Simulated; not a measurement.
# Calculations on C$_{2}$H$_{2}$B

### Relaxation

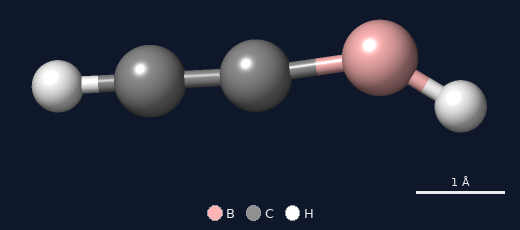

C$_{2}$H$_{2}$B (multiplicity 2), before the constrained relaxation. Style: ball-and-stick. Shown face on.

Computed with UKS PBE0-D4/def2-TZVP.

Input file:
```yaml
crystal:
  periodic: [false, false, false]
  atoms:
    - {symbol: B, position_ang: [-0.995346, 0.879566, -0.399640]}
    - {symbol: C, position_ang: [0.031777, -0.008033, 0.102115]}
    - {symbol: C, position_ang: [0.878647, -0.714980, 0.626023]}
    - {symbol: H, position_ang: [-1.487155, 1.152133, -1.321720]}
    - {symbol: H, position_ang: [1.618086, -1.334175, 1.079486]}
basis:
  gaussian: {orbitals: def2-TZVP}
magnetization: {spin_polarized: true, initial_magnetization: 1}
hamiltonian: {xc: pbe0, dispersion: d4}
relax: {f_tol: 0.005, max_steps: 200, constraints: [{distance: [0, 3]}]}
```

Where does the constrained relaxation end?

Answer. Over 3 accepted moves (4 points after the start) the energy falls by 0.20 kJ/mol. The largest force component goes from 0.075 to 0.0022 eV/Å. The line search rejected the trial step at point 3 of the run, counted from 0. The largest move after the best rigid fit is that of H4, 0.031 Å. By element the largest moves are H 0.031 Å, B 0.027 Å, C 0.009 Å. Among the contacts that change: B1–C2 1.447 → 1.442 Å. Bond angles that change, for instance: C2–B1–H4 140.7° → 144.4°.

History of the run:

```tsv
step	E − E(0), kJ/mol	largest force component, eV/Å	note
0	0.00	0.0746	
1	-0.06	0.0674	
2	-0.17	0.0644	
3	-0.17	0.0487	rejected
4	-0.20	0.0022
```

The structure at the end:

```xyz
5

B    -0.9843    0.8646   -0.4190
C     0.0361   -0.0136    0.0965
C     0.8818   -0.7177    0.6294
H    -1.5073    1.1740   -1.3118
H     1.6196   -1.3327    1.0912
```

### Relaxation

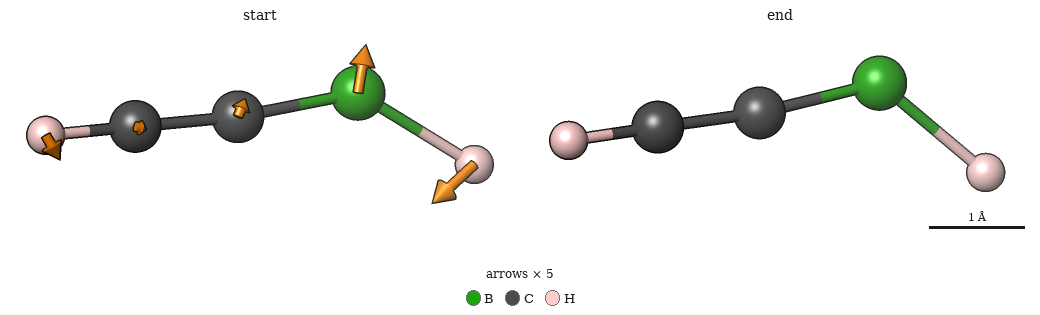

The structure of C2H2B (multiplicity 2) before (left) and after (right) a constrained relaxation, at one scale. The orange arrows give the displacements, magnified 5 times.

A ball-and-stick model, seen at a tilt.

Theory: UKS PBE0-D4/def2-TZVP. Set-up: held fixed: the distance between atoms 1 (B) and 4 (H), counting from 1; force threshold 0.005 eV/Å; at most 200 steps.

Q: What changed between the two?

A: Over 5 geometry steps the energy falls by 2.86 kJ/mol. Largest force component: 0.26 eV/Å at the start, 0.0034 eV/Å at the end. An H atom moves most after the best rigid fit: 0.13 Å. By element the largest moves are H 0.13 Å, B 0.11 Å, C 0.05 Å. Among the contacts that change: B–C 1.447 → 1.463 Å, C–C 1.221 → 1.217 Å. The run took of the order of 21 core-seconds on a shared host.

### Scan

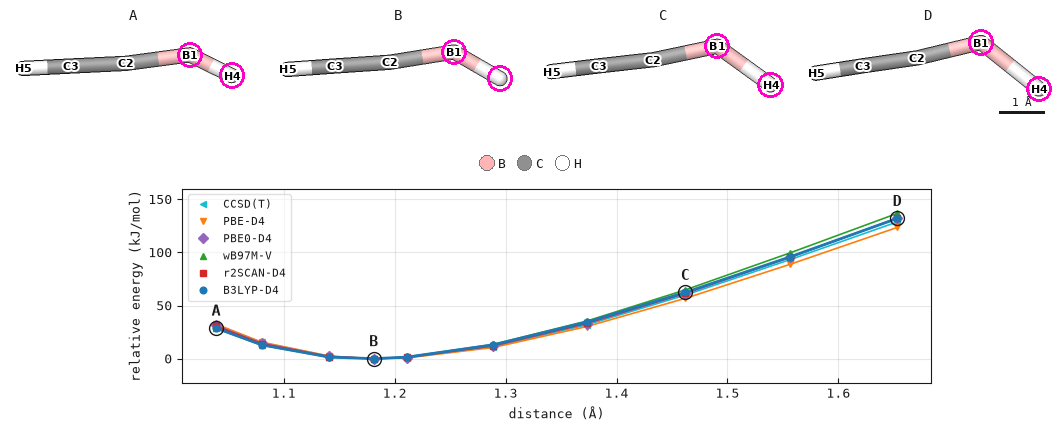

C₂H₂B (multiplicity 2): the B1–H4 distance is varied, with all other coordinates relaxed. The lettered frames are marked on the plot, at the values of B3LYP-D4. The picture is a stick view, seen face on. The ringed atoms are those of the scanned coordinate.

Levels of theory: B3LYP-D4, r2SCAN-D4, wB97M-V, PBE0-D4, PBE-D4, CCSD(T) (def2-TZVPP), on geometries relaxed under the constraint at PBE0-D4/def2-TZVP. Coupled cluster with a frozen core. Energies are counted from the PBE0-D4/def2-TZVP minimum geometry at the same level.

### What does the scan show?

With B3LYP-D4: the lowest computed point lies at the distance 1.181 Å (0.0 kJ/mol). At the ends of the scan the energy is 28.8 kJ/mol (1.039 Å) and 131.9 kJ/mol (1.653 Å). The curvature at the lowest point is about 25 eV/Å² (4 mdyn/Å). The well is steeper on the short side, as for any bond. At 1.653 Å the levels give PBE-D4 123.4 kJ/mol, CCSD(T) 128.7 kJ/mol, B3LYP-D4 131.9 kJ/mol, r2SCAN-D4 132.0 kJ/mol, PBE0-D4 132.2 kJ/mol, wB97M-V 136.7 kJ/mol. Closest to CCSD(T) there is B3LYP-D4.

The computed points:

Energies in kJ/mol.

```csv
distance (Å),B3LYP-D4,r2SCAN-D4,wB97M-V,PBE0-D4,PBE-D4,CCSD(T)
1.039,28.8,30.4,28.4,31.2,32.5,32.0
1.080,13.0,14.1,12.7,14.6,15.6,15.2
1.141,1.5,1.9,1.3,2.0,2.5,2.2
1.181,0.0,0.0,0.0,0.0,0.0,0.0
1.211,1.4,1.2,1.5,1.1,0.7,0.9
1.289,13.0,12.2,13.4,12.0,10.5,11.3
1.373,34.4,33.3,35.3,33.0,30.2,31.8
1.462,62.3,61.7,64.7,61.3,56.7,59.8
1.556,95.6,95.5,99.4,95.2,88.6,93.1
1.653,131.9,132.0,136.7,132.2,123.4,128.7
```
